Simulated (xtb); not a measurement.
**CH2Cl3Ge (SMILES Cl[C](Cl)(Cl)[GeH2]): GFN2-xTB**

What is the vertical doublet–quartet gap of CH2Cl3Ge at GFN2-xTB? 

The results are computed with xtb 6.7.1.

13 further runs of the same task are left out: 13 set aside as unsound or not needed.

### Step 1. The system as given

CH2Cl3Ge has 7 atoms, charge 0, and is taken as a doublet. As SMILES, `Cl[C](Cl)(Cl)[GeH2]`. Geometry: a GFN2-xTB relaxation, a rough one for these elements and not checked as a minimum.

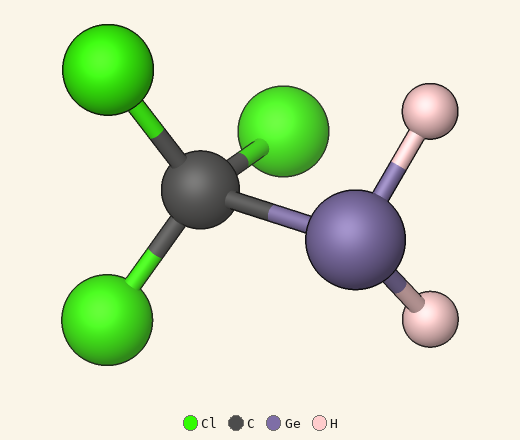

Viewed from a chosen angle; chlorine green, carbon dark grey, germanium purple, hydrogen pink.

### Step 2. Energy and forces at GFN2-xTB

in.coord

```
$coord angs
    -0.1741900    -1.3473600     1.8105200  Cl
     0.2754800    -0.7002900     0.2526100  C
     1.8280200    -1.3141400    -0.2607000  Cl
    -0.9550600    -1.0762600    -0.9426600  Cl
     0.1553700     1.3730400     0.1707800  Ge
    -1.3935000     1.5178000     0.3512700  H
     0.2638900     1.5472100    -1.3818000  H
$end
```

The run is started by

```bash
xtb in.coord --json --uhf 1 --gfn 2 --grad | tee run.log
```

The log of the run:

```text
* xtb version 6.7.1
[...]
          :  # basis functions                  46          :
[...]
          :  # electrons                        31          :
[...]
          :  Hamiltonian                  GFN2-xTB          :
[...]
          :  net charge                          0          :
          :  unpaired electrons                  1          :
[...]
   *** convergence criteria satisfied after 18 iterations ***
[...]
         ::                     SUMMARY                     ::
         :::::::::::::::::::::::::::::::::::::::::::::::::::::
         :: total energy             -18.688519847491 Eh    ::
         :: gradient norm              0.000957785004 Eh/a0 ::
         :: HOMO-LUMO gap              3.931020241361 eV    ::
         ::.................................................::
         :: SCC energy               -18.713327162001 Eh    ::
         :: -> isotropic ES            0.001092021914 Eh    ::
         :: -> anisotropic ES         -0.000047253539 Eh    ::
         :: -> anisotropic XC          0.001858166728 Eh    ::
         :: -> dispersion             -0.007630270140 Eh    ::
         :: repulsion energy           0.024807314510 Eh    ::
         :: add. restraining           0.000000000000 Eh    ::
         :: total charge              -0.000000000000 e     ::
         :::::::::::::::::::::::::::::::::::::::::::::::::::::
[...]
        16        1.0000           -0.3743834             -10.1875 (HOMO)
        17                         -0.2299210              -6.2565 (LUMO)
[...]
     #   Z          covCN         q      C6AA      α(0)
     1  17          1.267    -0.108   102.556    15.493
     2   6          3.525     0.140    19.464     6.494
     3  17          1.266    -0.109   102.573    15.495
     4  17          1.474    -0.060   101.063    15.380
     5  32          3.024     0.172   213.274    28.311
     6   1          0.917    -0.017     3.381     2.876
     7   1          0.917    -0.017     3.376     2.874
[...]
     #   Z sym  total        # sym  WBO       # sym  WBO       # sym  WBO
 ---------------------------------------------------------------------------
     1  17      1.168 --     2      1.002
     2   6      3.763 --     1      1.002     3      1.001     4      0.986
                             5      0.673
     3  17      1.168 --     2      1.001
     4  17      1.272 --     2      0.986     5      0.180
     5  32      2.697 --     6      0.856     7      0.856     2      0.673
                             4      0.180
     6   1      0.991 --     5      0.856
     7   1      0.991 --     5      0.856
 ---------------------------------------------------------------------------
[...]
molecular dipole:
                 x           y           z       tot (Debye)
 q only:       -0.071       0.829      -0.054
   full:        0.026       0.264       0.028       0.677
molecular quadrupole (traceless):
[...]
          | TOTAL ENERGY              -18.688519847491 Eh   |
          | GRADIENT NORM               0.000957785004 Eh/α |
          | HOMO-LUMO GAP               3.931020241361 eV   |
           -------------------------------------------------
[...]
```

Standard error:

```text
normal termination of xtb
```

It took 0.042 s on 1 thread of Arm Neoverse N1, shared host.

### Step 3. The quartet

.CHRG

```
0
```

.UHF

```
3
```

geom.xyz

```xyz
7
CH2Cl3Ge
Cl    -0.17419    -1.34736     1.81052
C      0.27548    -0.70029     0.25261
Cl     1.82802    -1.31414    -0.26070
Cl    -0.95506    -1.07626    -0.94266
Ge     0.15537     1.37304     0.17078
H     -1.39350     1.51780     0.35127
H      0.26389     1.54721    -1.38180
```

The run is started by

```bash
xtb geom.xyz --grad --json --gfn2 > run.log
```

The log of the run, cut to the lines that bear on the results:

```text
* xtb version 6.7.1
[...]
          :  # basis functions                  46          :
[...]
          :  # electrons                        31          :
[...]
          :  Hamiltonian                  GFN2-xTB          :
[...]
          :  net charge                          0          :
          :  unpaired electrons                  3          :
[...]
   *** convergence criteria satisfied after 26 iterations ***
[...]
         ::                     SUMMARY                     ::
         :::::::::::::::::::::::::::::::::::::::::::::::::::::
         :: total energy             -18.494683276981 Eh    ::
         :: gradient norm              0.100406804212 Eh/a0 ::
         :: HOMO-LUMO gap              1.360327713262 eV    ::
         ::.................................................::
         :: SCC energy               -18.519490591491 Eh    ::
         :: -> isotropic ES           -0.001397597862 Eh    ::
         :: -> anisotropic ES         -0.000016069899 Eh    ::
         :: -> anisotropic XC         -0.002451716981 Eh    ::
         :: -> dispersion             -0.007502244732 Eh    ::
         :: repulsion energy           0.024807314510 Eh    ::
         :: add. restraining           0.000000000000 Eh    ::
         :: total charge              -0.000000000001 e     ::
         :::::::::::::::::::::::::::::::::::::::::::::::::::::
[...]
        17        1.0000           -0.2300074              -6.2588 (HOMO)
        18                         -0.1800163              -4.8985 (LUMO)
[...]
molecular dipole:
                 x           y           z       tot (Debye)
 q only:       -0.045       1.196      -0.023
   full:        0.083       0.771       0.096       1.985
molecular quadrupole (traceless):
[...]
          | TOTAL ENERGY              -18.494683276981 Eh   |
          | GRADIENT NORM               0.100406804212 Eh/α |
          | HOMO-LUMO GAP               1.360327713262 eV   |
           -------------------------------------------------
[...]
```

Standard error:

```text
normal termination of xtb
```

Run time: 0.047 s. Hardware: 1 thread of Arm Neoverse N1, shared host.

### Step 4. Results

Level: GFN2-xTB.

| quantity | value |
| --- | --- |
| doublet: total energy | -18.68852 Eh |
| doublet: dipole moment | 0.68 D |
| doublet: HOMO energy (partly filled) | -10.19 eV |
| doublet: LUMO energy | -6.26 eV |
| doublet: dispersion energy | -20.03 kJ/mol |
| doublet: largest force on an atom | 0.031 eV/Å |
| doublet: mean polarisability (D4 model) | 86.9 bohr³ |
| quartet: total energy | -18.49468 Eh |
| quartet: dipole moment | 1.99 D |
| quartet: HOMO energy (partly filled) | -6.26 eV |
| quartet: LUMO energy | -4.90 eV |
| quartet: dispersion energy | -19.70 kJ/mol |
| quartet: largest force on an atom | 2.628 eV/Å |
| quartet: mean polarisability (D4 model) | 86.5 bohr³ |
| vertical energy of the quartet above the doublet | 5.275 eV |

In words: The method runs without spin polarisation, so open shells lack the exchange term that lowers high spin: such gaps come out too high and can have the wrong sign. At this shape the quartet lies 5.27 eV (122 kcal/mol) above the doublet. Mulliken charges (quartet) run from -0.11 on Cl4 to +0.18 on Ge5.
